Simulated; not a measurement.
# Ta3Rh: a trial structure relaxed, part 2 of 3

Aim: relax Ta3Rh from this start, TiAl3 (D0_22) type (I4/mmm, No. 139), and see where it ends.

DFT PBE, scalar-relativistic, plane waves, PAW. Earlier steps stand in the parts before.

## (3) A loose first relaxation

input.yaml

```yaml
crystal:
  lattice:
    - [-1.9189109143, 1.9189109143, 4.2863984059]
    - [1.9189109143, -1.9189109143, 4.2863984059]
    - [1.9189109143, 1.9189109143, -4.2863984059]
  atoms:
    - { symbol: Ta, position: [0.5, 0.5, 0.0] }
    - { symbol: Ta, position: [0.25, 0.75, 0.5] }
    - { symbol: Ta, position: [0.75, 0.25, 0.5] }
    - { symbol: Rh, position: [0.0, 0.0, 0.0] }
basis:
  ecutwfc: 420
kpoints:
  mp_grid: { grid: [6, 6, 6] }
hamiltonian:
  xc: pbe
scf:
  occupations: { method: gaussian, width: 0.1 }
  lower_state_search: "off"
output:
  forces: true
  stress: true
  eigenvalues: true
relax:
  adjacent_minimum: "off"
  f_tol: 0.04
  max_steps: 70
  cell: { stress_tol: 0.4 }
```

Command:

```bash
$ dft run input.yaml --threads 1 --pin off --max-ram 2560MiB --backend cpu --events-out ev --progress --plain --runs-dir out
```

The program printed:

```text
Warning: RAYON_NUM_THREADS=1 ignored (pool sized by the plan → 1); use --threads N
Engine: dft, aarch64-unknown-linux-gnu
Pseudopotentials: kind: paw
Pseudopotential: Ta, paw, valence charge 13, recommended cutoff 420 eV (normal), Ta.paw
Pseudopotential: Rh, paw, valence charge 17, recommended cutoff 420 eV (normal), Rh.paw
Functional definition: PBE
  parameter kappa = 0.804
  parameter beta = 0.06672455060314922
  exchange = pbe_x(kappa = kappa, mu = beta*pi^2/3)
  correlation = pbe_c(beta = beta)
Crystal: 4 atoms, lattice volume = 63.134 Å³
Basis set: ecut = 420 eV, 1219 PW (Γ), exchange–correlation on 72×72×72 points (8 copies of the dense FFT grid, shifted against one another)
Bands: 34, of which v1, the nominal top of the filled ones, is band 28 counted from 1 (27 counted from 0)
Symmetry: 16 space group operations
Space group: I4/mmm (ITA 139), of the structure as read, at distance tolerance 4.0e-5 Å
k-points: 30 of 216
Non-local potential: Ta, projectors of the file, l = 0: 3, l = 1: 2, l = 2: 2, l = 3: 1
Non-local potential: Rh, projectors of the file, l = 0: 3, l = 1: 2, l = 2: 2, l = 3: 1
PAW form: soft (Blöchl's): semilocal exchange-correlation on the pseudo side does not see the compensation charge
PAW one-centre angular grid: Ta, 590 points (default); XC on 64 Gauss nodes
PAW one-centre angular grid: Rh, 590 points (default); XC on 64 Gauss nodes
Initial density: superposition of atomic densities (neutral atoms: chi_scale 0, normalization atom), corrected by the library's trained network
Initial wavefunctions: pseudopotential atomic-orbital guess
Functional: x = pbe(κ = 0.804, μ = 0.2195149727645171), c = pbe(β = 0.06672455060314922)
SCF iter   1: F=—  HF=-36199.633044 eV  |F-HF|=—  |Δ(HF+E_count)|=         —  Δρ=1.20e-2  dr2=8.17e-2  ethr=1.77e-3  ⟨swp⟩=5.0  Hψ=3604  notcnv=0
preconditioner: auto → Kerker (q_TF=auto, 2.674 Å⁻¹)  [metal: Δε(μ)=0.025 eV  Ē_g=4.881 eV  σ=0.100 eV  W_gap=0.14  n_scr=14 (ndim 8)  ℏωp=22.9 eV  f_vac=0.000  D(μ)=5.04/eV (n_scr^D=68)]
SCF iter   2: F=—  HF=-36199.625768 eV  |F-HF|=—  |Δ(HF+E_count)|=   7.28e-3  Δρ=6.34e-3  dr2=2.10e-2  ethr=1.46e-4  ⟨swp⟩=1.1  Hψ=1263  notcnv=0
SCF iter   3: F=—  HF=-36199.623093 eV  |F-HF|=—  |Δ(HF+E_count)|=   2.67e-3  Δρ=7.13e-4  dr2=2.58e-4  ethr=3.74e-5  ⟨swp⟩=2.0  Hψ=1130  notcnv=0
SCF iter   4: F=—  HF=-36199.623092 eV  |F-HF|=—  |Δ(HF+E_count)|=   1.50e-6  Δρ=1.93e-4  dr2=1.86e-5  ethr=4.62e-7  ⟨swp⟩=2.0  Hψ=1259  notcnv=0
SCF iter   5: F=—  HF=-36199.623093 eV  |F-HF|=—  |Δ(HF+E_count)|=   6.53e-7  Δρ=2.50e-5  dr2=4.18e-7  ethr=3.32e-8  ⟨swp⟩=2.1  Hψ=1329  notcnv=0
SCF iter   6: F=-36199.623092 eV  HF=-36199.623093 eV  |F-HF|=5.10e-9  |Δ(HF+E_count)|=   3.94e-8  Δρ=5.51e-6  dr2=1.53e-8  ethr=1.79e-10  ⟨swp⟩=7.2  Hψ=3873  notcnv=0
SCF 1 converged in 6 iterations: F = -36199.623092 eV  dr2 = 1.53e-8
relax step   1: F+E_penalty+E_count = -36199.62309250 eV  Δ(F+E_penalty+E_count) = +0.000e0 eV  max|allowed force component| = 8.674e-19 eV/Å  Δτ_max = 0.0000 Å  P = +24.178 GPa  Ω = 63.134 Å³  (6 SCF iters, dr2 threshold 1.00e-7 eV, accepted)
Crystal: 4 atoms, lattice volume = 71.455 Å³
Basis set: ecut = 420 eV, 1379 PW (Γ), exchange–correlation on 72×72×72 points (8 copies of the dense FFT grid, shifted against one another)
Initial density: handed on by an earlier stage of this run
Initial wavefunctions: those handed on with the density
SCF iter   1: F=—  HF=-36200.348533 eV  |F-HF|=—  |Δ(HF+E_count)|=         —  Δρ=4.20e-2  dr2=2.82e0  ethr=3.10e-3  ⟨swp⟩=8.5  Hψ=4640  notcnv=0
preconditioner: auto → Kerker (q_TF=auto, 2.620 Å⁻¹)  [metal: Δε(μ)=0.021 eV  Ē_g=4.503 eV  σ=0.100 eV  W_gap=0.12  n_scr=14 (ndim 8)  ℏωp=21.5 eV  f_vac=0.000  D(μ)=3.96/eV (n_scr^D=36)]
SCF iter   2: F=—  HF=-36200.092338 eV  |F-HF|=—  |Δ(HF+E_count)|=   2.56e-1  Δρ=1.53e-2  dr2=4.90e-1  ethr=3.10e-3  ⟨swp⟩=2.0  Hψ=1359  notcnv=0  defer=11
SCF iter   3: F=—  HF=-36200.033335 eV  |F-HF|=—  |Δ(HF+E_count)|=   5.90e-2  Δρ=3.78e-3  dr2=1.53e-2  ethr=8.76e-4  ⟨swp⟩=2.0  Hψ=1263  notcnv=0  defer=19
SCF iter   4: F=—  HF=-36200.029398 eV  |F-HF|=—  |Δ(HF+E_count)|=   3.94e-3  Δρ=8.66e-4  dr2=1.35e-3  ethr=2.73e-5  ⟨swp⟩=2.0  Hψ=1767  notcnv=0  defer=21
SCF iter   5: F=—  HF=-36200.029231 eV  |F-HF|=—  |Δ(HF+E_count)|=   1.68e-4  Δρ=2.30e-4  dr2=6.04e-5  ethr=2.40e-6  ⟨swp⟩=2.0  Hψ=1292  notcnv=0  defer=21
SCF iter   6: F=—  HF=-36200.029224 eV  |F-HF|=—  |Δ(HF+E_count)|=   6.98e-6  Δρ=4.96e-5  dr2=2.16e-6  ethr=1.08e-7  ⟨swp⟩=1.6  Hψ=1101  notcnv=0  defer=23
SCF iter   7: F=-36200.029223 eV  HF=-36200.029223 eV  |F-HF|=6.36e-8  |Δ(HF+E_count)|=   3.17e-7  Δρ=9.61e-6  dr2=8.37e-8  ethr=7.14e-10  ⟨swp⟩=7.8  Hψ=3934  notcnv=0
SCF 2 converged in 7 iterations: F = -36200.029223 eV  dr2 = 8.37e-8
relax step   2: F+E_penalty+E_count = -36200.02922334 eV  Δ(F+E_penalty+E_count) = -4.061e-1 eV  max|allowed force component| = 6.939e-18 eV/Å  Δτ_max = 0.0000 Å  P = -5.756 GPa  Ω = 71.455 Å³  energy of the carried Pulay correction = -4.130e-3 eV  (7 SCF iters, dr2 threshold 4.00e-7 eV, accepted)
Crystal: 4 atoms, lattice volume = 69.737 Å³
Basis set: ecut = 420 eV, 1371 PW (Γ), exchange–correlation on 72×72×72 points (8 copies of the dense FFT grid, shifted against one another)
iter 1 solved again at ethr=2.73e-4 eV; its pass at ethr=3.10e-3 eV (dr2=1.53e-1 eV) is discarded
SCF iter   1: F=—  HF=-36200.084026 eV  |F-HF|=—  |Δ(HF+E_count)|=         —  Δρ=9.67e-3  dr2=1.44e-1  ethr=2.73e-4  ⟨swp⟩=1.0  Hψ=4914  notcnv=0
preconditioner: auto → Kerker (q_TF=auto, 2.630 Å⁻¹)  [metal: Δε(μ)=0.018 eV  Ē_g=4.376 eV  σ=0.100 eV  W_gap=0.10  n_scr=14 (ndim 8)  ℏωp=21.8 eV  f_vac=0.000  D(μ)=4.83/eV (n_scr^D=44)]
SCF iter   2: F=—  HF=-36200.073399 eV  |F-HF|=—  |Δ(HF+E_count)|=   1.06e-2  Δρ=3.83e-3  dr2=2.79e-2  ethr=2.57e-4  ⟨swp⟩=1.0  Hψ=1020  notcnv=0
SCF iter   3: F=—  HF=-36200.070611 eV  |F-HF|=—  |Δ(HF+E_count)|=   2.79e-3  Δρ=7.41e-4  dr2=7.76e-4  ethr=4.97e-5  ⟨swp⟩=1.3  Hψ=1028  notcnv=0
SCF iter   4: F=—  HF=-36200.070477 eV  |F-HF|=—  |Δ(HF+E_count)|=   1.33e-4  Δρ=1.02e-4  dr2=6.92e-6  ethr=1.39e-6  ⟨swp⟩=2.2  Hψ=1393  notcnv=0
SCF iter   5: F=—  HF=-36200.070474 eV  |F-HF|=—  |Δ(HF+E_count)|=   2.86e-6  Δρ=3.00e-5  dr2=9.56e-7  ethr=1.24e-8  ⟨swp⟩=2.1  Hψ=1823  notcnv=0
SCF iter   6: F=-36200.070474 eV  HF=-36200.070474 eV  |F-HF|=2.58e-8  |Δ(HF+E_count)|=   1.08e-7  Δρ=6.69e-6  dr2=3.70e-8  ethr=7.14e-10  ⟨swp⟩=5.3  Hψ=3787  notcnv=0
SCF 3 converged in 6 iterations: F = -36200.070474 eV  dr2 = 3.70e-8
relax step   3: F+E_penalty+E_count = -36200.07047426 eV  Δ(F+E_penalty+E_count) = -4.125e-2 eV  max|allowed force component| = 2.602e-18 eV/Å  Δτ_max = 0.0000 Å  P = -0.875 GPa  Ω = 69.737 Å³  energy of the carried Pulay correction = -3.320e-3 eV  (6 SCF iters, dr2 threshold 4.00e-7 eV, accepted)
Crystal: 4 atoms, lattice volume = 69.401 Å³
iter 1 solved again at ethr=1.91e-5 eV; its pass at ethr=3.10e-3 eV (dr2=1.07e-2 eV) is discarded
SCF iter   1: F=—  HF=-36200.074671 eV  |F-HF|=—  |Δ(HF+E_count)|=         —  Δρ=2.60e-3  dr2=1.03e-2  ethr=1.91e-5  ⟨swp⟩=1.3  Hψ=4777  notcnv=0
preconditioner: auto → Kerker (q_TF=auto, 2.632 Å⁻¹)  [metal: Δε(μ)=0.025 eV  Ē_g=4.433 eV  σ=0.100 eV  W_gap=0.14  n_scr=14 (ndim 8)  ℏωp=21.8 eV  f_vac=0.000  D(μ)=4.56/eV (n_scr^D=36)]
SCF iter   2: F=—  HF=-36200.073892 eV  |F-HF|=—  |Δ(HF+E_count)|=   7.79e-4  Δρ=1.04e-3  dr2=1.98e-3  ethr=1.84e-5  ⟨swp⟩=1.0  Hψ=1020  notcnv=0
SCF iter   3: F=—  HF=-36200.073681 eV  |F-HF|=—  |Δ(HF+E_count)|=   2.11e-4  Δρ=1.92e-4  dr2=5.45e-5  ethr=3.54e-6  ⟨swp⟩=1.1  Hψ=1024  notcnv=0
SCF iter   4: F=—  HF=-36200.073672 eV  |F-HF|=—  |Δ(HF+E_count)|=   9.00e-6  Δρ=4.03e-5  dr2=1.03e-6  ethr=9.74e-8  ⟨swp⟩=1.6  Hψ=1085  notcnv=0
iter 5 did not close the SCF: its close was put off for the readings that it lacked (scf_convergence_deferred on its scf_iter line)
SCF iter   5: F=-36200.073672 eV  HF=-36200.073672 eV  |F-HF|=5.07e-8  |Δ(HF+E_count)|=   1.96e-7  Δρ=9.55e-6  dr2=7.36e-8  ethr=1.83e-9  ⟨swp⟩=2.0  Hψ=1857  notcnv=0
SCF iter   6: F=-36200.073672 eV  HF=-36200.073672 eV  |F-HF|=4.95e-10  |Δ(HF+E_count)|=   9.28e-9  Δρ=1.52e-6  dr2=1.33e-9  ethr=1.31e-10  ⟨swp⟩=2.2  Hψ=3102  notcnv=0
SCF 4 converged in 6 iterations: F = -36200.073672 eV  dr2 = 1.33e-9
relax step   4: F+E_penalty+E_count = -36200.07367220 eV  Δ(F+E_penalty+E_count) = -3.198e-3 eV  max|allowed force component| = 2.602e-18 eV/Å  Δτ_max = 0.0000 Å  P = +0.203 GPa  Ω = 69.401 Å³  energy of the carried Pulay correction = -3.160e-3 eV  (6 SCF iters, dr2 threshold 4.00e-7 eV, accepted)
Crystal: 4 atoms, lattice volume = 69.479 Å³
Basis set: ecut = 420 eV, 1355 PW (Γ), exchange–correlation on 72×72×72 points (8 copies of the dense FFT grid, shifted against one another)
iter 1 solved again at ethr=1.31e-6 eV; its pass at ethr=3.10e-3 eV (dr2=7.35e-4 eV) is discarded
SCF iter   1: F=—  HF=-36200.074373 eV  |F-HF|=—  |Δ(HF+E_count)|=         —  Δρ=7.87e-4  dr2=7.53e-4  ethr=1.31e-6  ⟨swp⟩=2.4  Hψ=4885  notcnv=0
preconditioner: auto → Kerker (q_TF=auto, 2.632 Å⁻¹)  [metal: Δε(μ)=0.049 eV  Ē_g=4.442 eV  σ=0.100 eV  W_gap=0.27  n_scr=22 (ndim 8)  ℏωp=21.8 eV  f_vac=0.000  D(μ)=4.41/eV (n_scr^D=36)]
SCF iter   2: F=—  HF=-36200.074301 eV  |F-HF|=—  |Δ(HF+E_count)|=   7.20e-5  Δρ=3.91e-4  dr2=1.70e-4  ethr=1.31e-6  ⟨swp⟩=1.2  Hψ=1027  notcnv=0
SCF iter   3: F=—  HF=-36200.074272 eV  |F-HF|=—  |Δ(HF+E_count)|=   2.90e-5  Δρ=5.20e-5  dr2=2.15e-6  ethr=3.04e-7  ⟨swp⟩=1.9  Hψ=1089  notcnv=0
iter 4 did not close the SCF: its close was put off for the readings that it lacked (scf_convergence_deferred on its scf_iter line)
SCF iter   4: F=-36200.074272 eV  HF=-36200.074272 eV  |F-HF|=4.43e-8  |Δ(HF+E_count)|=   3.81e-7  Δρ=1.14e-5  dr2=7.79e-8  ethr=3.83e-9  ⟨swp⟩=2.0  Hψ=1315  notcnv=0
iter 5 did not close the SCF: its close was put off for the readings that it lacked (scf_convergence_deferred on its scf_iter line)
SCF iter   5: F=-36200.074272 eV  HF=-36200.074272 eV  |F-HF|=2.68e-9  |Δ(HF+E_count)|=   9.05e-9  Δρ=2.51e-6  dr2=4.11e-9  ethr=1.39e-10  ⟨swp⟩=2.0  Hψ=1359  notcnv=0
SCF iter   6: F=-36200.074272 eV  HF=-36200.074272 eV  |F-HF|=1.46e-10  |Δ(HF+E_count)|=  7.35e-10  Δρ=6.27e-7  dr2=3.02e-10  ethr=7.35e-12  ⟨swp⟩=1.0  Hψ=2736  notcnv=0
SCF 5 converged in 6 iterations: F = -36200.074272 eV  dr2 = 3.02e-10
relax step   5: F+E_penalty+E_count = -36200.07427166 eV  Δ(F+E_penalty+E_count) = -5.995e-4 eV  max|allowed force component| = 9.487e-20 eV/Å  Δτ_max = 0.0000 Å  P = +0.017 GPa  Ω = 69.479 Å³  energy of the carried Pulay correction = -3.198e-3 eV  (6 SCF iters, dr2 threshold 4.00e-7 eV, accepted)
Initial wavefunctions: pseudopotential atomic-orbital guess (no wavefunctions were taken with the density)
iter 1 solved again at ethr=1.82e-7 eV; its pass at ethr=3.10e-3 eV (dr2=1.02e-4 eV) is discarded
SCF iter   1: F=—  HF=-36200.077738 eV  |F-HF|=—  |Δ(HF+E_count)|=         —  Δρ=8.44e-4  dr2=1.42e-5  ethr=1.82e-7  ⟨swp⟩=3.1  Hψ=5895  notcnv=0
preconditioner: auto → Kerker (q_TF=auto, 2.632 Å⁻¹)  [metal: Δε(μ)=0.047 eV  Ē_g=4.441 eV  σ=0.100 eV  W_gap=0.26  n_scr=22 (ndim 8)  ℏωp=21.8 eV  f_vac=0.000  D(μ)=4.38/eV (n_scr^D=36)]
SCF iter   2: F=—  HF=-36200.078375 eV  |F-HF|=—  |Δ(HF+E_count)|=   6.37e-4  Δρ=4.30e-4  dr2=3.76e-6  ethr=2.54e-8  ⟨swp⟩=1.2  Hψ=1026  notcnv=0
SCF iter   3: F=—  HF=-36200.078599 eV  |F-HF|=—  |Δ(HF+E_count)|=   2.24e-4  Δρ=5.49e-6  dr2=7.21e-9  ethr=6.71e-9  ⟨swp⟩=2.0  Hψ=1856  notcnv=0
iter 4 did not close the SCF: its close was put off for the readings that it lacked (scf_convergence_deferred on its scf_iter line)
SCF iter   4: F=-36200.078599 eV  HF=-36200.078599 eV  |F-HF|=3.20e-10  |Δ(HF+E_count)|=   2.74e-9  Δρ=1.65e-6  dr2=1.00e-9  ethr=1.29e-11  ⟨swp⟩=2.6  Hψ=1646  notcnv=0
iter 5 did not close the SCF: its close was put off for the readings that it lacked (scf_convergence_deferred on its scf_iter line)
SCF iter   5: F=-36200.078599 eV  HF=-36200.078599 eV  |F-HF|=5.09e-11  |Δ(HF+E_count)|=  6.11e-10  Δρ=3.94e-7  dr2=9.83e-11  ethr=1.79e-12  ⟨swp⟩=1.5  Hψ=1296  notcnv=0
SCF iter   6: F=-36200.078599 eV  HF=-36200.078599 eV  |F-HF|=7.28e-12  |Δ(HF+E_count)|=  2.91e-11  Δρ=6.30e-8  dr2=2.32e-12  ethr=1.00e-12  ⟨swp⟩=2.0  Hψ=2833  notcnv=0
SCF 6 converged in 6 iterations: F = -36200.078599 eV  dr2 = 2.32e-12
relax step   6: F+E_penalty+E_count = -36200.07859940 eV  Δ(F+E_penalty+E_count) = -4.328e-3 eV  max|allowed force component| = 8.132e-19 eV/Å  Δτ_max = 0.0000 Å  P = +0.070 GPa  Ω = 69.479 Å³  stress off target by 1.20e-1 GPa  SCF on the basis re-selected at this cell (its energy is not comparable with the rows above)  (6 SCF iters)
basis re-selected at this cell: Δ(F+E_penalty+E_count) = -4.328e-3 eV, ΔP = +0.053 GPa vs the last step (what re-selecting the basis moved, of the pressure what is left beyond the Pulay correction that the steps carried, after the strain that the cell walked since its last selection, with what the two solves' SCF thresholds leave and, on support functions, any second-order correction that the steps lacked; it is no measure of the basis error at this ecutwfc). This SCF's stress stands 1.20e-1 GPa from its target on what of the cell is left free (relax.cell.stress_tol is 4.00e-1 GPa) and its largest allowed force component is 8.13e-19 eV/Å (relax.f_tol is 4.00e-2 eV/Å): within both
SCF converged after 6 iterations
Free energy (F): -36200.078599 eV
Harris-Foulkes:  -36200.078599 eV  (|F-HF|=7.28e-12)
Internal energy: -36200.056703 eV  (E = F + TS)
E sigma→0 (E₀):  -36200.067651 eV
Entropy (-TS):   -0.021896 eV (-5.474 meV/atom)
Fermi energy:    19.237274 eV
--- Per-component energies (eV) ---
  E_band       = -446.028895
  E_kinetic    = 1668.419016
  E_local      = -3534.939508  (includes V_loc(G=0)·N_el)
  E_nonlocal   = 396.411873
  E_hartree    = 1261.383915
  E_xc         = -876.964108
  E_vxc        = -890.259238  (∫ρ·V_xc dr)
  E_paw        = -28775.711607  (= ΣΔE_a)
  E_vpaw       = -608.430233  (= ΣTr[D̂ρ^β])
  E_aug_tail   = 0.001325  (compensation charges beyond the density's cutoff)
  E_ewald      = -6338.657610
  E_smearing   = -0.021896  (= −TS)
  E_closure    = -0.000000  (closes the sum)
  Σ components = -36200.078599   (vs F -36200.078599, Δ=0.00e0)
--- Forces (eV/Å), atoms counted from 1 ---
  atom   1  Ta    -0.00000000     0.00000000     0.00000000
  atom   2  Ta     0.00000000    -0.00000000     0.00000000
  atom   3  Ta     0.00000000     0.00000000     0.00000000
  atom   4  Rh    -0.00000000     0.00000000    -0.00000000
  max |Σ_I F_I| component: 5.52e-30 eV/Å
--- Stress (GPa, compression-positive) ---
        0.044511       0.000000       0.000000
        0.000000       0.044511       0.000000
        0.000000       0.000000       0.120182
  P = ⅓ Tr σ = 0.0697 GPa (0.697 kbar)
--- Band table (eV; the first three rows and the last of 30) ---
  k-point 0: bands = ["-59.3343", "-48.7656", "-48.3180", "-48.1756", "-27.2231", "-27.2231", "-27.2027", "-15.4765", "-15.2740", "-15.2740", "-15.2420", "-15.2420", "-14.6953", "-14.6516", "-14.3159", "-14.3159", "11.0545", "14.1406", "14.9562", "15.0396", "15.5784", "16.4079", "16.4079", "17.5362", "17.9244", "17.9244", "18.2682", "19.5080", "19.5080", "20.5823", "20.8818", "21.1337", "21.2986", "23.6189"]
  k-point 1: bands = ["-59.3341", "-48.7645", "-48.3007", "-48.1937", "-27.2248", "-27.2223", "-27.2023", "-15.4921", "-15.3101", "-15.2900", "-15.2157", "-15.0020", "-14.6892", "-14.6693", "-14.5959", "-14.2950", "11.8449", "14.7031", "15.4719", "15.5979", "15.8361", "16.2743", "16.6009", "16.6269", "18.0243", "18.5060", "18.5884", "18.9177", "19.3534", "19.3646", "20.7699", "21.3216", "21.5792", "22.7137"]
  k-point 2: bands = ["-59.3339", "-48.7624", "-48.2656", "-48.2298", "-27.2281", "-27.2251", "-27.2015", "-15.5533", "-15.3790", "-15.3042", "-15.1225", "-15.1005", "-14.7358", "-14.6791", "-14.4976", "-14.2532", "13.7310", "14.7025", "14.9621", "15.6918", "16.3363", "16.5952", "16.6950", "17.7407", "18.0002", "18.1831", "18.2330", "18.9342", "19.1543", "19.4553", "19.9592", "20.4729", "22.1496", "22.6182"]
  k-point 29: bands = ["-59.3342", "-48.7621", "-48.3219", "-48.1756", "-27.2233", "-27.2233", "-27.2007", "-15.4222", "-15.4222", "-15.2141", "-15.0766", "-15.0766", "-14.9435", "-14.6885", "-14.3280", "-14.3280", "13.2115", "13.4887", "14.1444", "14.4000", "15.0330", "15.0330", "15.5104", "16.8523", "17.2050", "18.8657", "19.3485", "19.3485", "20.7245", "22.4536", "22.4536", "22.5437", "23.1088", "23.1088"]
--- Relaxed structure (5 steps of the walk, 5 accepted, 1 SCFs on fresh bases) ---
  F+E_penalty+E_count = -36200.07859940 eV   max|allowed force component| = 8.132e-19 eV/Å   (the final SCF, on the basis selected at the relaxed cell)
  cell:  # Å, volume = 69.4794 Å³
    - [-1.9618908245266162, 1.9618908245266162, 4.512805160242588]
    - [1.9618908245266162, -1.9618908245266162, 4.512805160242588]
    - [1.9618908245266162, 1.9618908245266162, -4.512805160242588]
  atoms:
    - { symbol: Ta, position: [0.5, 0.5, -4.81216021904719e-35] }
    - { symbol: Ta, position: [0.24999999999999997, 0.75, 0.49999999999999994] }
    - { symbol: Ta, position: [0.75, 0.24999999999999997, 0.49999999999999994] }
    - { symbol: Rh, position: [1.3410748505912844e-34, 1.3498960618969776e-34, -4.900672947607248e-37] }
```

Run time: 38 s. Hardware: 1 thread of Arm Neoverse N1, shared host; peak memory 0.38 GiB.

Step by step:

| step | E - E(step 1) (eV/cell) | largest force component (eV/Å) | pressure (GPa) | volume (Å³) |
| --- | --- | --- | --- | --- |
| 1 | 0.0000 | 0.0000 | 24.18 | 63.13 |
| 2 | -0.4061 | 0.0000 | -5.76 | 71.46 |
| 3 | -0.4474 | 0.0000 | -0.87 | 69.74 |
| 4 | -0.4506 | 0.0000 | 0.20 | 69.40 |
| 5 | -0.4512 | 0.0000 | 0.02 | 69.48 |
| 6 | -0.4555 | 0.0000 | 0.07 | 69.48 |

Step 1 is the start. Step 6 repeats the geometry before it on a plane-wave basis chosen anew for that cell, so its energy need not be comparable with the rows above.

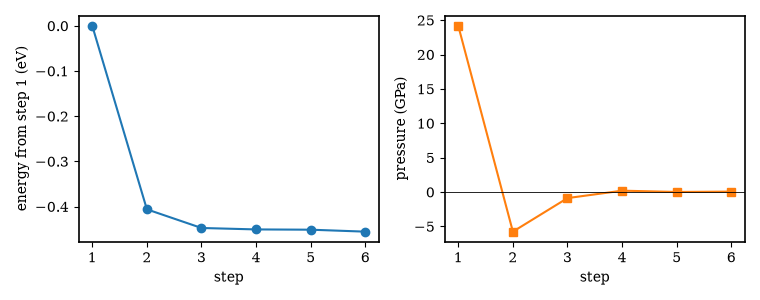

Energy and pressure along the relaxation.

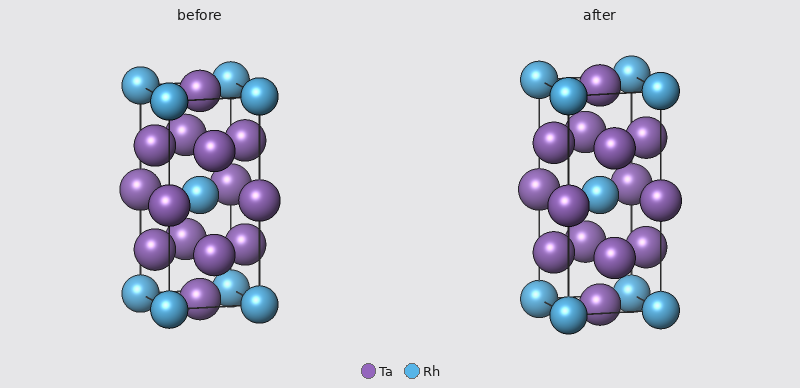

Before and after, at one scale.

Lengths and angles in the start's conventional setting:

|  | before | after | change |
| --- | --- | --- | --- |
| a (Å) | 3.838 | 3.924 | +2.2 % |
| b (Å) | 3.838 | 3.924 | +2.2 % |
| c (Å) | 8.573 | 9.026 | +5.3 % |
| volume (Å³/atom) | 15.78 | 17.37 | +10.1 % |
| shortest distance (Å) | 2.714 | 2.775 | +2.2 % |
| space group (0.01 Å) | I4/mmm | I4/mmm | same |

The run keeps the 16 symmetry operations of the start, so it could not have lowered the symmetry.

[end of part 2 of 3]
